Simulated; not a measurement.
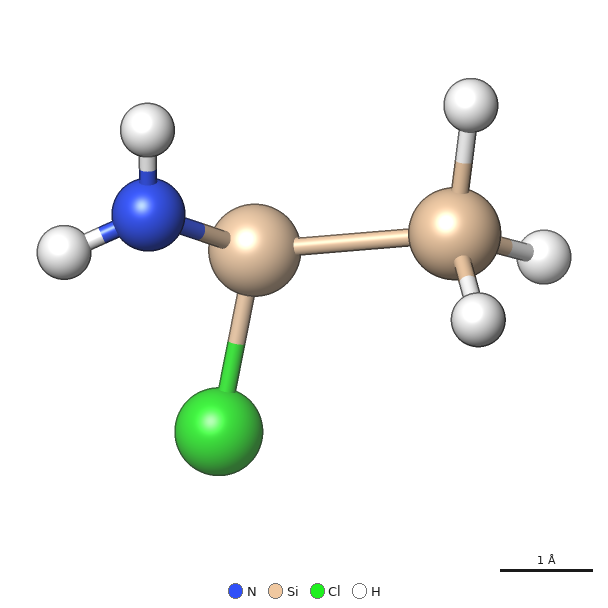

State: neutral, doublet. The geometry was computed by an optimisation with PBE0-D4/def2-TZVP.

What is the molecular formula?

Answer. ClH5NSi2, 9 atoms: 1 chlorine, 5 hydrogen, 1 nitrogen and 2 silicon.

Does it have rings?

Answer. It has no ring.

How many sets of symmetry-equivalent atoms are there?

Answer. 9: 1 N, 1 Si, 1 Si, 1 Cl, 1 H, 1 H, 1 H, 1 H, 1 H.

What is the point group of this geometry?

Answer. C1.

More results for the same structure follow; atom numbers are the same in all pictures, views and colours differ.

Geometry

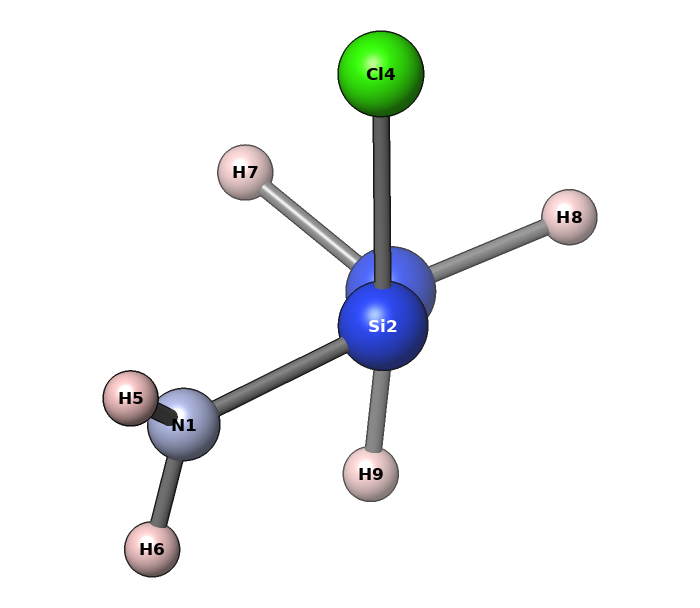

Si3 lies behind Si2. The molecule seen nearly along the Si2–Si3 bond, Si2 in front. Atoms fade into the background with distance from the viewer.

What is the torsion angle Cl4–Si2–Si3–H7? The sign is positive where the front bond must turn clockwise to cover the back bond.

Answer. −53°, synclinal (gauche).

Vibrations

Harmonic vibrations computed with UKS PBE0-D4/def2-TZVP at a stationary point of the same level.

List the wavenumbers.

Answer. 21 modes: 92, 106, 148, 174, 255, 370, 387, 490, 510, 533, 802, 842, 874, 930, 933, 1567, 2203, 2216, 2234, 3588, 3690 cm⁻¹.

Dipole moment

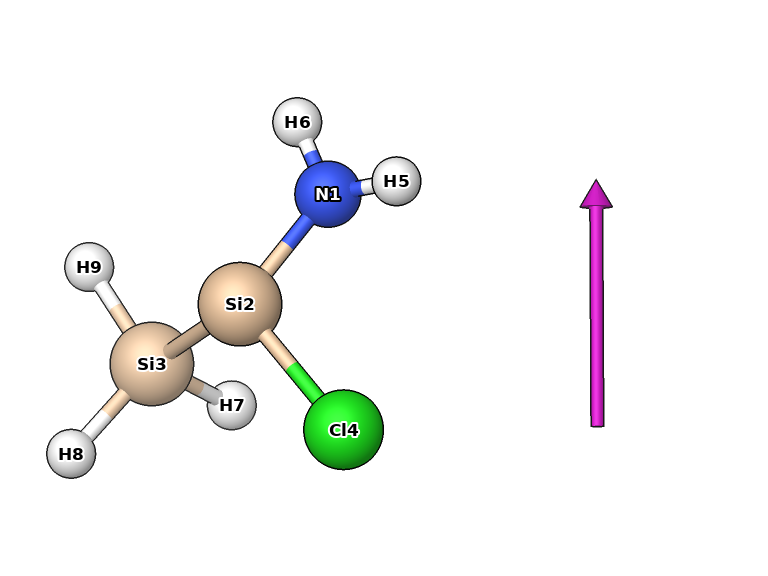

The arrow beside the molecule shows the direction of the dipole moment, from the negative to the positive end (its length means nothing). Level of theory: UKS ωB97M-V/def2-TZVPP.

How large is the dipole moment?

Answer. 2.32 D; it points from the side of Cl4, H8 to the side of H6 (the outermost atoms at the two ends).

Electronic properties

Level of theory: UKS HSE06-D4/def2-TZVPP.

What does the calculation give?

- HOMO energy (Kohn–Sham orbital): −5.05 eV
- ⟨S²⟩ of the determinant: 0.755
- dispersion correction: −18.5 kJ/mol

Charges

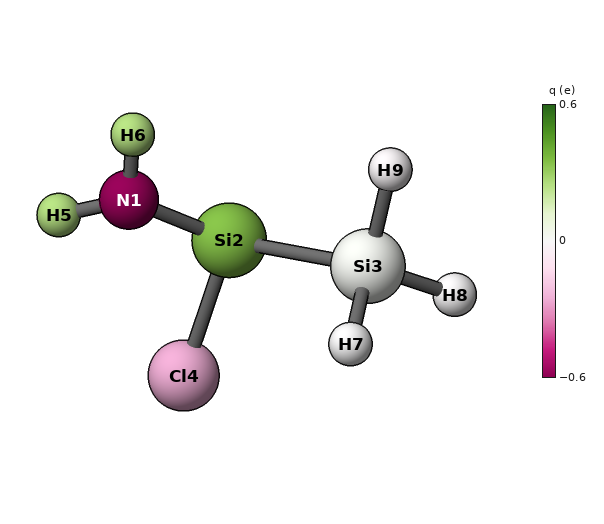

Atoms are coloured by their Mulliken charges. Level of theory: UKS PBE0-D4/def2-TZVP.

Give the Mulliken charges atom by atom.

```csv
atom,value (e)
N1,−0.58
Si2,0.34
Si3,0.02
Cl4,−0.25
H5,0.25
H6,0.25
H7,0.00
H8,−0.01
H9,−0.02
```

Mulliken values depend strongly on the basis set and can even reverse the polarity of a bond.

Wall times with 9 atoms in the input, where recorded: wB97M-V/def2-TZVPP single point, 7 s; PBE0-D4/def2-TZVP relaxation, 23 s; PBE0-D4/def2-TZVP vibrational analysis, 67 s. They ran on 4 threads of Intel Xeon 6975P-C. Launch command: `dft run in.yaml --threads 4 --pin off --events-out ev --progress --plain --max-ram 10444MiB`. The times give a sense of scale, and aren't a controlled comparison. The hosts were shared, and the program was a development build.
